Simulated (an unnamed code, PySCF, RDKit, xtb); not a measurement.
# Which structure has the formula C2H3F2I?, part 2 of 2

Only the formula C2H3F2I is given. Aim: find the structure of lowest free energy at 400 K, then its properties.

xtb, the unnamed code and PySCF; isolated molecules. Earlier steps stand in the parts before.

### 12 The ranking

Energies in kcal/mol from c638a; G adds the thermal terms to the CCSD(T)/def2-SVP + MP2/def2-TZVPP - MP2/def2-SVP energy. The columns left of the relaxed level are at the tight-binding geometries.

```
label     SMILES     spin  GFN2-xTB  HF/STO-3G  r2SCAN-D4/def2-SVP  PBE0-D3(BJ)/def2-SVP  HF/def2-SVP  MP2/def2-SVP  CCSD(T)/def2-SVP + MP2/def2-TZVPP - MP2/def2-SVP    G  share at equilibrium     T1
c638a    FC(F)CI  singlet       0.0        0.0                 0.0                   0.0          0.0           0.0                                               0.0  0.0                69.5 %  0.009
c576a  CC(F)(F)I  singlet      -1.7       -4.8                -3.0                  -1.1          4.0           0.0                                               0.9  1.0                19.2 %  0.010
c638b    FC(F)CI  singlet       2.2       -0.1                 0.1                   0.3          0.5           0.5                                               0.8  1.4                11.4 %  0.009
```

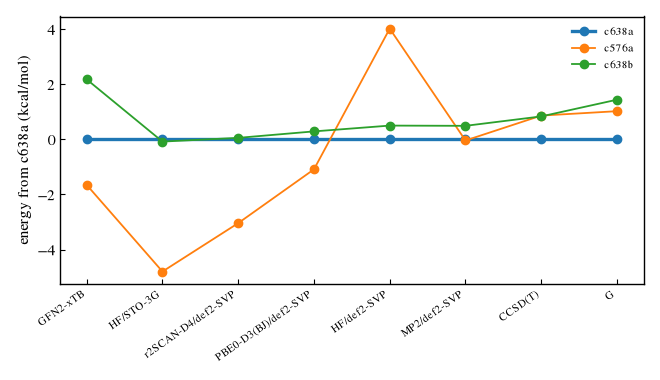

The finalists at each level, measured from c638a.

Lowest found: c638a, `FC(F)CI`, a singlet of point group C1. Bond lengths: C1–C2 1.509 Å, C1–F3 1.345 Å, C1–F4 1.354 Å, C2–I5 2.141 Å, C1–H6 1.104 Å, C2–H7 1.098 Å, C2–H8 1.096 Å. Some angles: C1–C2–I5 112.5°, C2–C1–F3 110.8°, C2–C1–F4 107.8°, F3–C1–F4 107.8°, C1–C2–H7 109.5°, C1–C2–H8 110.1°, I5–C2–H7 107.6°, I5–C2–H8 107.1°, C2–C1–H6 113.1°, F3–C1–H6 108.7°.

```xyz
8

C     0.5841   -0.1995    0.9660
C    -0.5726   -0.6929    1.7993
F     0.1436    0.4690   -0.1151
F     1.2722   -1.2814    0.5318
I    -1.7010    0.9094    2.6624
H     1.2750    0.4533    1.5277
H    -1.2551   -1.2782    1.1698
H    -0.2045   -1.3098    2.6274
```

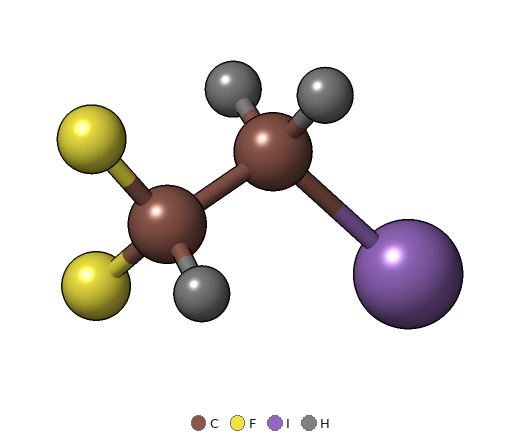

The lowest structure found, seen from a chosen angle (carbon brown, fluorine yellow, iodine purple, hydrogen grey).

### 13 Density, orbitals and dipole (PBE0/def2-TZVPD)

input.yaml reads:

```yaml
crystal:
  periodic: [false, false, false]
  atoms:
    - {symbol: C, position_ang: [0.584112, -0.199528, 0.965965]}
    - {symbol: C, position_ang: [-0.572620, -0.692886, 1.799313]}
    - {symbol: F, position_ang: [0.143598, 0.468994, -0.115077]}
    - {symbol: F, position_ang: [1.272214, -1.281402, 0.531835]}
    - {symbol: I, position_ang: [-1.701050, 0.909414, 2.662442]}
    - {symbol: H, position_ang: [1.275035, 0.453328, 1.527674]}
    - {symbol: H, position_ang: [-1.255135, -1.278222, 1.169765]}
    - {symbol: H, position_ang: [-0.204472, -1.309806, 2.627384]}
basis:
  gaussian: {orbitals: def2-TZVPD}
hamiltonian: {xc: pbe0}
output: {forces: true, orbitals: {seedname: orbitals}}
```

Started as:

```bash
$ dft run input.yaml --threads 1 --pin off --max-ram 2610MiB --events-out events.jsonl --progress --plain --runs-dir runs
```

The log of the run, shortened:

```text
Warning: RAYON_NUM_THREADS=1 ignored (pool sized by the plan → 1); use --threads N
Functional definition: PBE0
  name "PBE0"
[...]
1354 factors; their error is unknown
[...]
mean field -15653.71793012 eV, -575.2635234609 hartree, gradient 2.8e-5 eV, S^2 0.000000; 0 other end points of the search recorded, 0 dependent functions left out
[...]
reference -15653.71797189 eV, -575.2635249957 hartree; 29, 29 occupied and 211, 211 virtual orbitals, 1354 factors
Total energy: -15653.71797189 eV, -575.2635249957 hartree
Atom 0 at     0.584112    -0.199528     0.965965 Å, force    -0.017911     0.303316     0.650862 eV/Å
Atom 1 at    -0.572620    -0.692886     1.799313 Å, force    -0.160321    -0.272309     0.040971 eV/Å
Atom 2 at     0.143598     0.468994    -0.115077 Å, force    -0.019815     0.086414    -0.237369 eV/Å
Atom 3 at     1.272214    -1.281402     0.531835 Å, force     0.151324    -0.170197    -0.137274 eV/Å
Atom 4 at    -1.701050     0.909414     2.662442 Å, force     0.148764    -0.154533    -0.092964 eV/Å
Atom 5 at     1.275035     0.453328     1.527674 Å, force    -0.159379    -0.173626    -0.201876 eV/Å
Atom 6 at    -1.255135    -1.278222     1.169765 Å, force     0.154402     0.179229     0.188567 eV/Å
Atom 7 at    -0.204472    -1.309806     2.627384 Å, force    -0.097065     0.201705    -0.210918 eV/Å
Dipole moment:     0.024639    -0.122408     0.262966 e Å
```

Run time: 32 s. Hardware: 1 thread of Intel Xeon at 2.50GHz (Skylake/Cascade Lake), shared host; peak memory 0.66 GiB.

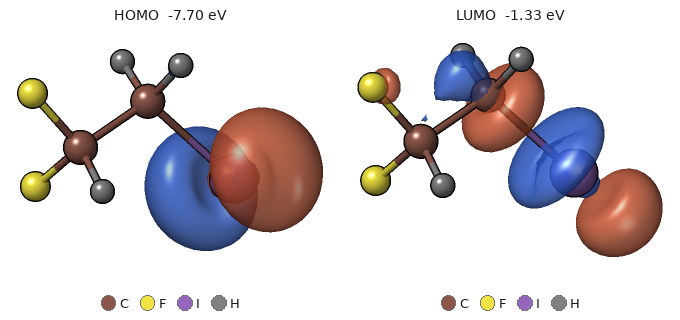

Frontier orbitals of this run, surfaces at ±0.2 Å^-3/2.

### 14 Frequencies after a tight-binding relaxation (GFN2-xTB)

start.xyz reads:

```xyz
8
c638a
C      0.584112    -0.199528     0.965965
C     -0.572620    -0.692886     1.799313
F      0.143598     0.468994    -0.115077
F      1.272214    -1.281402     0.531835
I     -1.701050     0.909414     2.662442
H      1.275035     0.453328     1.527674
H     -1.255135    -1.278222     1.169765
H     -0.204472    -1.309806     2.627384
```

Started as:

```bash
$ xtb start.xyz --gfn 2 --ohess tight
```

The log of the run, shortened:

```text
* xtb version 6.7.1
[...]
          :  # basis functions                  29          :
[...]
          :  # electrons                        32          :
[...]
          :  Hamiltonian                  GFN2-xTB          :
[...]
          :  net charge                          0          :
          :  unpaired electrons                  0          :
[...]
   *** convergence criteria satisfied after 11 iterations ***
[...]
   *** GEOMETRY OPTIMIZATION CONVERGED AFTER 10 ITERATIONS ***
[...]
   *** convergence criteria satisfied after 3 iterations ***
[...]
         ::                     SUMMARY                     ::
         :::::::::::::::::::::::::::::::::::::::::::::::::::::
         :: total energy             -19.084041594685 Eh    ::
         :: gradient norm              0.000157503562 Eh/a0 ::
         :: HOMO-LUMO gap              4.556622273656 eV    ::
         ::.................................................::
         :: SCC energy               -19.174642926571 Eh    ::
         :: -> isotropic ES            0.029410670027 Eh    ::
         :: -> anisotropic ES          0.001099287126 Eh    ::
         :: -> anisotropic XC         -0.010377792208 Eh    ::
         :: -> dispersion             -0.004421554874 Eh    ::
         :: repulsion energy           0.090601331886 Eh    ::
         :: add. restraining           0.000000000000 Eh    ::
         :: total charge               0.000000000000 e     ::
         :::::::::::::::::::::::::::::::::::::::::::::::::::::
[...]
        16        2.0000           -0.4346545             -11.8276 (HOMO)
        17                         -0.2672018              -7.2709 (LUMO)
[...]
     #   Z          covCN         q      C6AA      α(0)
     1   6 C        3.611     0.312    16.343     5.837
     2   6 C        3.785    -0.027    21.080     6.540
     3   9 F        0.788    -0.213    11.369     3.983
     4   9 F        0.788    -0.224    11.490     4.004
     5  53 I        1.116    -0.084   378.129    33.568
     6   1 H        0.923     0.065     2.136     2.286
     7   1 H        0.932     0.090     1.882     2.145
     8   1 H        0.932     0.081     1.967     2.193
[...]
          | TOTAL ENERGY              -19.084041594685 Eh   |
          | TOTAL ENTHALPY            -19.028916908211 Eh   |
          | TOTAL FREE ENERGY         -19.066968795119 Eh   |
          | GRADIENT NORM               0.000157526898 Eh/α |
[...]
```

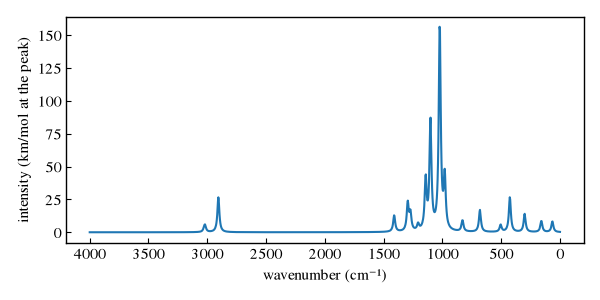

Harmonic infrared spectrum, unscaled, lines broadened by 10 cm⁻¹.

### 15 Electronic excitations (TD-PBE0/def2-SVPD)

An in-house driver calls PySCF's response routines at TD-PBE0/def2-SVPD; it has no typed input.

The log of the run:

```text
coarse grid: 36408 points
cycle   1  E = -572.0736484253  dE = -2.828e+01  |g| = 3.439e+00  |ddm| = 1.135e+01
cycle   2  E = -559.7934624568  dE =  1.228e+01  |g| = 5.868e+00  |ddm| = 1.942e+01
cycle   3  E = -574.2338322969  dE = -1.444e+01  |g| = 1.543e+00  |ddm| = 1.685e+01
cycle   4  E = -574.8738149496  dE = -6.400e-01  |g| = 5.447e-01  |ddm| = 2.619e+00
cycle   5  E = -574.9302380073  dE = -5.642e-02  |g| = 2.314e-01  |ddm| = 7.977e-01
cycle   6  E = -574.9412813562  dE = -1.104e-02  |g| = 8.247e-02  |ddm| = 3.415e-01
cycle   7  E = -574.9434389762  dE = -2.158e-03  |g| = 1.952e-02  |ddm| = 1.350e-01
cycle   8  E = -574.9434934301  dE = -5.445e-05  |g| = 1.346e-02  |ddm| = 3.299e-02
cycle   9  E = -574.9435265449  dE = -3.311e-05  |g| = 1.750e-03  |ddm| = 1.223e-02
cycle  10  E = -574.9435273391  dE = -7.942e-07  |g| = 4.122e-04  |ddm| = 3.576e-03
final grid: 75784 points
cycle  11  E = -574.9435568460  dE = -2.158e-08  |g| = 4.559e-04  |ddm| = 3.017e-03
cycle  12  E = -574.9435568188  dE =  2.717e-08  |g| = 6.014e-04  |ddm| = 9.980e-04
cycle  13  E = -574.9435568886  dE = -6.976e-08  |g| = 5.576e-05  |ddm| = 5.194e-04
cycle  14  E = -574.9435568894  dE = -8.179e-10  |g| = 9.054e-06  |ddm| = 8.428e-05
converged SCF energy = -574.9435568894

Static polarisability (au): isotropic 61.802, principal 53.745 55.299 76.362

Singlet excitations
state   eV       nm        f      main configurations
  1   4.8668    254.8   0.00011   H->L 0.99
  2   4.9598    250.0   0.00014   H-1->L 0.99
  3   7.0104    176.9   0.09818   H->L+1 0.98
  4   7.1127    174.3   0.11668   H-1->L+1 0.98
  5   7.5405    164.4   0.00472   H->L+2 0.97
  6   7.6259    162.6   0.02252   H-1->L+2 0.57, H-2->L 0.35
  7   7.6582    161.9   0.00312   H-2->L 0.49, H-1->L+2 0.30, H-3->L 0.11
  8   7.7831    159.3   0.03720   H->L+3 0.81

Triplet excitations (Tamm-Dancoff, eV): 4.2028 4.2989 6.3825
```

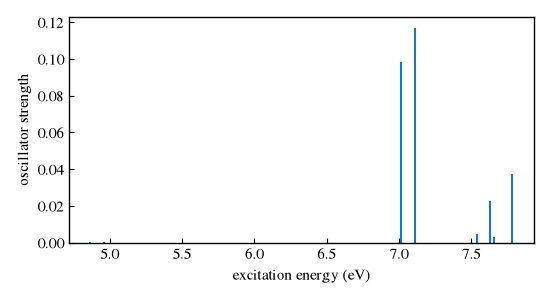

Vertical excitations as sticks.

The roots found:

```
excited state  energy (eV)  strength
            1        4.867    0.0001
            2        4.960    0.0001
            3        7.010    0.0982
            4        7.113    0.1167
            5        7.540    0.0047
            6        7.626    0.0225
            7        7.658    0.0031
            8        7.783    0.0372
```

### 16 The cation at the same geometry (PBE0/def2-TZVPD)

input.yaml, as its differences from that of step 13:

```diff
@@ -12,4 +12,9 @@
 basis:
-  gaussian: {orbitals: def2-TZVPD}
-hamiltonian: {xc: pbe0}
-output: {forces: true, orbitals: {seedname: orbitals}}
+  gaussian:
+    orbitals: def2-TZVPD
+magnetization:
+  spin_polarized: true
+  initial_magnetization: 1
+hamiltonian:
+  xc: pbe0
+total_charge: 1
```

Started as:

```bash
$ dft run input.yaml --threads 1 --pin off --max-ram 2610MiB --events-out events.jsonl --progress --plain --runs-dir runs
```

The log of the run:

```text
Warning: RAYON_NUM_THREADS=1 ignored (pool sized by the plan → 1); use --threads N
Functional definition: PBE0
  name "PBE0"
  parameter a = 0.25
  parameter kappa = 0.804
  parameter beta = 0.06672455060314922
  exchange = (1 - a)*pbe_x(kappa = kappa, mu = beta*pi^2/3) + a*exact_x
  correlation = pbe_c(beta = beta)
1354 factors; their error is unknown
mean field evaluation 1: about -15628.9576 eV, gradient 5.9e1 eV
mean field evaluation 2: about -15591.8915 eV, gradient 1.1e2 eV
mean field evaluation 4: about -15643.1474 eV, gradient 9.9e0 eV
mean field evaluation 8: about -15643.4832 eV, gradient 2.4e-1 eV
mean field evaluation 16: about -15643.7171 eV, gradient 5.1e-2 eV
mean field evaluation 32: about -15643.6979 eV, gradient 1.3e-1 eV
mean field -15643.72133611 eV, -574.8961554071 hartree, gradient 5.8e-6 eV, S^2 0.754185; 2 other end points of the search recorded, 0 dependent functions left out
reference -15643.72137271 eV, -574.8961567519 hartree; 29, 28 occupied and 211, 212 virtual orbitals, 1354 factors
Total energy: -15643.72137271 eV, -574.8961567519 hartree
```

Wall time 2 min (1 thread of Intel Xeon at 2.50GHz (Skylake/Cascade Lake), shared host); peak memory 1.1 GiB.

Difference from the parent: 10.00 eV.

### 17 The anion at the same geometry (PBE0/def2-TZVPD)

input.yaml reads:

```yaml
basis:
  gaussian:
    orbitals: def2-TZVPD
crystal:
  periodic: [false, false, false]
  atoms:
    - symbol: C
      position_ang: [0.584112, -0.199528, 0.965965]
    - symbol: C
      position_ang: [-0.572620, -0.692886, 1.799313]
    - symbol: F
      position_ang: [0.143598, 0.468994, -0.115077]
    - symbol: F
      position_ang: [1.272214, -1.281402, 0.531835]
    - symbol: I
      position_ang: [-1.701050, 0.909414, 2.662442]
    - symbol: H
      position_ang: [1.275035, 0.453328, 1.527674]
    - symbol: H
      position_ang: [-1.255135, -1.278222, 1.169765]
    - symbol: H
      position_ang: [-0.204472, -1.309806, 2.627384]
total_charge: -1
hamiltonian:
  xc: {name: PBE0}
magnetization:
  spin_polarized: true
  initial_magnetization: 1
scf:
  lower_state_search: off
```

Started as:

```bash
$ dft run input.yaml --threads 1 --pin off --max-ram 2610MiB --events-out events.jsonl --progress --plain --runs-dir runs
```

The log of the run, shortened:

```text
Warning: RAYON_NUM_THREADS=1 ignored (pool sized by the plan → 1); use --threads N
Functional definition: PBE0
  name "PBE0"
[...]
1354 factors; their error is unknown
[...]
mean field -15653.53014102 eV, -575.2566223388 hartree, gradient 2.2e-6 eV, S^2 0.752068; 0 other end points of the search recorded, 0 dependent functions left out
reference -15653.53018240 eV, -575.2566238594 hartree; 30, 29 occupied and 210, 211 virtual orbitals, 1354 factors
Total energy: -15653.53018240 eV, -575.2566238594 hartree
Checks for a lower state left out: stability, starts, cluster_reference, orbital_swaps, neighbouring_geometries, increment
```

Run time: 33 s. Hardware: 1 thread of Intel Xeon at 2.50GHz (Skylake/Cascade Lake), shared host; peak memory 0.69 GiB.

Parent less the species with the added electron: -0.19 eV. The extra electron isn't bound at this geometry, so the number measures the basis, not the molecule.

### 18 The triplet at the same geometry (PBE0/def2-TZVPD)

input.yaml reads:

```yaml
crystal:
  periodic: [false, false, false]
  atoms:
    - {symbol: C, position_ang: [0.584112, -0.199528, 0.965965]}
    - {symbol: C, position_ang: [-0.572620, -0.692886, 1.799313]}
    - {symbol: F, position_ang: [0.143598, 0.468994, -0.115077]}
    - {symbol: F, position_ang: [1.272214, -1.281402, 0.531835]}
    - {symbol: I, position_ang: [-1.701050, 0.909414, 2.662442]}
    - {symbol: H, position_ang: [1.275035, 0.453328, 1.527674]}
    - {symbol: H, position_ang: [-1.255135, -1.278222, 1.169765]}
    - {symbol: H, position_ang: [-0.204472, -1.309806, 2.627384]}
basis:
  gaussian:
    orbitals: def2-TZVPD
magnetization:
  spin_polarized: true
  initial_magnetization: 2
hamiltonian:
  xc: pbe0
```

Started as:

```bash
$ dft run input.yaml --threads 1 --pin off --max-ram 2610MiB --events-out events.jsonl --progress --plain --runs-dir runs
```

The log of the run:

```text
Warning: RAYON_NUM_THREADS=1 ignored (pool sized by the plan → 1); use --threads N
Functional definition: PBE0
  name "PBE0"
  parameter a = 0.25
  parameter kappa = 0.804
  parameter beta = 0.06672455060314922
  exchange = (1 - a)*pbe_x(kappa = kappa, mu = beta*pi^2/3) + a*exact_x
  correlation = pbe_c(beta = beta)
1354 factors; their error is unknown
mean field evaluation 1: about -15642.7147 eV, gradient 3.9e1 eV
mean field evaluation 2: about -15620.6852 eV, gradient 6.8e1 eV
mean field evaluation 4: about -15649.0451 eV, gradient 5.4e0 eV
mean field evaluation 8: about -15649.1786 eV, gradient 2.5e-1 eV
mean field evaluation 16: about -15649.4187 eV, gradient 1.7e-2 eV
mean field evaluation 32: about -15649.4191 eV, gradient 4.3e-4 eV
mean field -15649.41905728 eV, -575.1055427979 hartree, gradient 9.1e-6 eV, S^2 2.005961; 2 other end points of the search recorded, 0 dependent functions left out
reference -15649.41912093 eV, -575.1055451368 hartree; 30, 28 occupied and 210, 212 virtual orbitals, 1354 factors
Total energy: -15649.41912093 eV, -575.1055451368 hartree
```

Wall time 2.4 min (1 thread of Intel Xeon at 2.50GHz (Skylake/Cascade Lake), shared host); peak memory 1.1 GiB.

It lies 4.30 eV above the singlet.

### 19 Results

The summary covers parts 1 to 2.

| quantity | value |
| --- | --- |
| lowest structure found | FC(F)CI, singlet, C1 |
| next finalist | CC(F)(F)I, singlet, 1.0 kcal/mol higher in G |
| share at equilibrium, among the finalists | 69.5 % |
| funnel | 12 starts, 12 minima at GFN2-xTB, 8 screening runs, 5 relaxed, 3 ranked |
| harmonic wavenumbers, lowest and highest (PBE0-D3(BJ)/def2-SVP) | 94 and 3221 cm⁻¹ |
| rotational constants, same geometry | 0.3012, 0.03496, 0.03225 cm⁻¹ |
| dipole moment (PBE0/def2-TZVPD) | 1.40 D |
| HOMO energy (PBE0/def2-TZVPD) | -7.70 eV |
| LUMO energy (PBE0/def2-TZVPD) | -1.33 eV |
| HOMO–LUMO gap (PBE0/def2-TZVPD) | 6.36 eV |
| lowest excitation (TD-PBE0/def2-SVPD) | 4.87 eV (f = 0.000) |
| strongest of the states computed, same level | 7.11 eV (f = 0.117) |
| lowest triplet excitation, same level, Tamm-Dancoff | 4.20 eV |
| vertical ionisation energy | 10.00 eV |
| vertical electron affinity | -0.19 eV (unbound: the value depends on the basis) |
| vertical triplet less singlet | +4.30 eV |

What this shows: The lowest structure found is `FC(F)CI`. Its margin of 1.0 kcal/mol is inside the likely error of CCSD(T)/def2-SVP + MP2/def2-TZVPP - MP2/def2-SVP with harmonic terms (about 1.5 kcal/mol), so the order of the first two is not settled. HF/def2-SVP already puts its bonding pattern lowest among the structures in one piece; GFN2-xTB, HF/STO-3G, r2SCAN-D4/def2-SVP, PBE0-D3(BJ)/def2-SVP and MP2/def2-SVP favour the singlet CC(F)(F)I. Spin-orbit coupling, which matters for elements this heavy, is left out. One minimum inside the window was never screened. Lowest found is not proven lowest: the search is finite, and each finalist counts with one conformer. Patterns outside the rules of the enumeration were met only by chance.
